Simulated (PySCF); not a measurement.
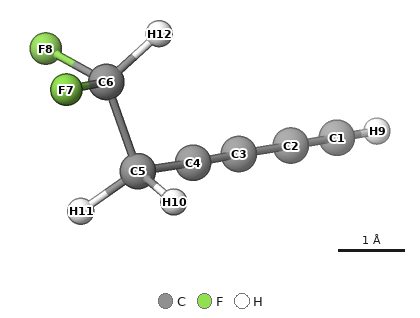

*The structure (ball-and-stick view, seen at a tilt; atoms are numbered from 1 in the order of the input).*

Bond lengths as drawn: C–C 1.20 to 1.53 Å, C–F 1.35 to 1.36 Å and C–H 1.05 to 1.10 Å.

C6H4F2: NMR shielding calculation

C6H4F2, computed with GIAO B97-2/pcSseg-1 NMR shielding, non-relativistic, gas phase (PySCF 2.14.0).

The geometry comes from this level: GFN2-xTB. Figures and captions count atoms from 1; the log counts them from 0 in places.

**The program's output**
```
coarse grid: 11168 points
cycle   1  E = -430.2605430932  dE =  1.255e+00  |g| = 7.659e-01  |ddm| = 3.619e+00
cycle   2  E = -430.1573222042  dE =  1.032e-01  |g| = 1.120e+00  |ddm| = 1.458e+00
cycle   3  E = -430.3574512978  dE = -2.001e-01  |g| = 1.701e-01  |ddm| = 9.105e-01
cycle   4  E = -430.3622960819  dE = -4.845e-03  |g| = 9.877e-02  |ddm| = 2.013e-01
cycle   5  E = -430.3647861066  dE = -2.490e-03  |g| = 1.757e-02  |ddm| = 8.117e-02
cycle   6  E = -430.3648561100  dE = -7.000e-05  |g| = 5.244e-03  |ddm| = 1.878e-02
cycle   7  E = -430.3648606079  dE = -4.498e-06  |g| = 3.259e-03  |ddm| = 5.746e-03
cycle   8  E = -430.3648634122  dE = -2.804e-06  |g| = 4.088e-04  |ddm| = 2.670e-03
final grid: 111944 points
cycle   9  E = -430.4150800508  dE = -5.570e-05  |g| = 9.562e-03  |ddm| = 1.206e-01
cycle  10  E = -430.4150701357  dE =  9.915e-06  |g| = 1.261e-02  |ddm| = 1.558e-02
cycle  11  E = -430.4150919635  dE = -2.183e-05  |g| = 9.838e-04  |ddm| = 9.889e-03
cycle  12  E = -430.4150921270  dE = -1.635e-07  |g| = 5.129e-04  |ddm| = 1.095e-03
cycle  13  E = -430.4150921904  dE = -6.341e-08  |g| = 1.939e-04  |ddm| = 5.056e-04
cycle  14  E = -430.4150922005  dE = -1.010e-08  |g| = 2.097e-05  |ddm| = 1.753e-04
cycle  15  E = -430.4150922006  dE = -8.674e-11  |g| = 1.017e-05  |ddm| = 2.753e-05
```

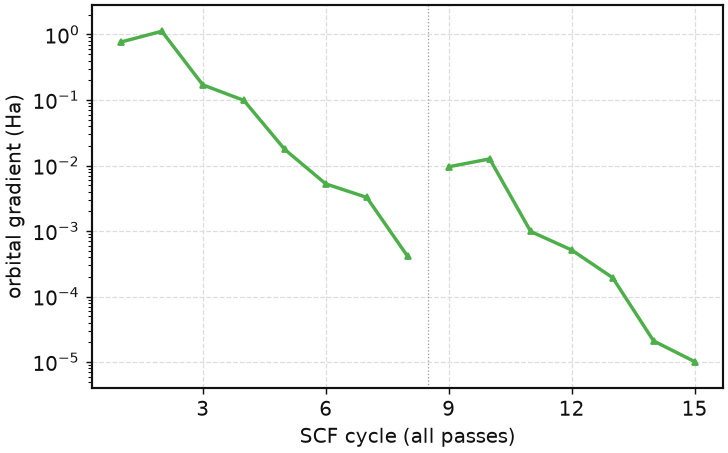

*Convergence of the self-consistent field: orbital gradient against the SCF cycle. The dotted line marks the change from a coarse to the final integration grid.*

The first 8 cycles use a coarse grid, the final grid takes over at cycle 9, and the field converges after 15 cycles in all.

```
converged SCF energy = -430.4150922006

GIAO shielding tensors (ppm)
atom      isotropic    diamagn.    paramagn.     s11        s22        s33       span
  0 C      116.189     262.435    -146.246     38.067     40.321    270.178    232.111
  1 C      115.469     248.965    -133.495     27.850     28.382    290.177    262.326
  2 C      111.741     245.521    -133.781     32.880     37.014    265.328    232.449
  3 C      115.029     265.289    -150.260     22.195     24.341    298.552    276.357
  4 C      156.790     251.491     -94.701    139.818    155.546    175.006     35.189
  5 C       65.286     243.432    -178.146     48.274     68.319     79.264     30.990
  6 F      299.254     468.044    -168.789    199.308    332.549    365.906    166.598
  7 F      301.526     473.335    -171.809    210.737    331.798    362.043    151.306
  8 H       30.559      34.386      -3.827     25.143     25.152     41.381     16.238
  9 H       28.990      28.601       0.389     23.741     28.889     34.339     10.599
 10 H       28.746      28.274       0.473     24.658     28.223     33.359      8.701
 11 H       25.577      28.660      -3.083     23.287     25.399     28.045      4.758
```

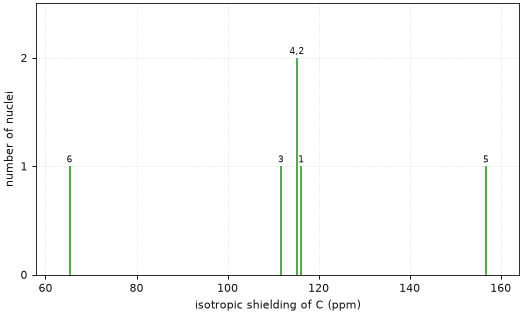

*Isotropic shieldings of the carbon nuclei in this fixed geometry, labelled by atom number; shielding grows to the right, so chemical shift grows to the left.*

The least shielded is C6 (65.3 ppm), the most shielded C5 (156.8 ppm).

This output came from the following input.

**The input**
```
{"job": {"kind": "nmr", "xc": "B97-2", "basis": "pcSseg-1", "pop": false}, "charge": 0, "multiplicity": 1}
C      3.818071     0.615650     0.529175
C      2.684473     0.292295     0.284264
C      1.402977    -0.068971     0.011516
C      0.271981    -0.408152    -0.233787
C     -1.093467    -0.785242    -0.518007
C     -2.069595     0.284988    -0.034328
F     -3.343586    -0.174528    -0.112879
F     -2.017071     1.383589    -0.822673
H      4.806082     0.896019     0.739095
H     -1.339835    -1.723250    -0.011577
H     -1.230349    -0.918747    -1.595599
H     -1.888482     0.605665     1.003549
```

The first line tells a small driver script what to run in PySCF; the rest is the geometry in Å.

Run as:
```bash
OMP_NUM_THREADS=1 python <driver script> task.json out
```

**Key numbers**

```csv
quantity,value
outcome,converged
total energy,−430.415092 hartree
HOMO,−7.33 eV
LUMO,−0.93 eV
dipole moment,1.68 D
"isotropic shielding, C",65.3 to 156.8 ppm
"isotropic shielding, F",299.3 to 301.5 ppm
"isotropic shielding, H",25.6 to 30.6 ppm
hardware,"1 CPU thread, shared host"
wall time,13 s
peak memory,0.7 GiB
```

**Notes**

Settings chosen away from the usual ones: B97-2/pcSseg-1.

Hardware: one thread of Arm Neoverse V1. The machine was shared with other jobs.
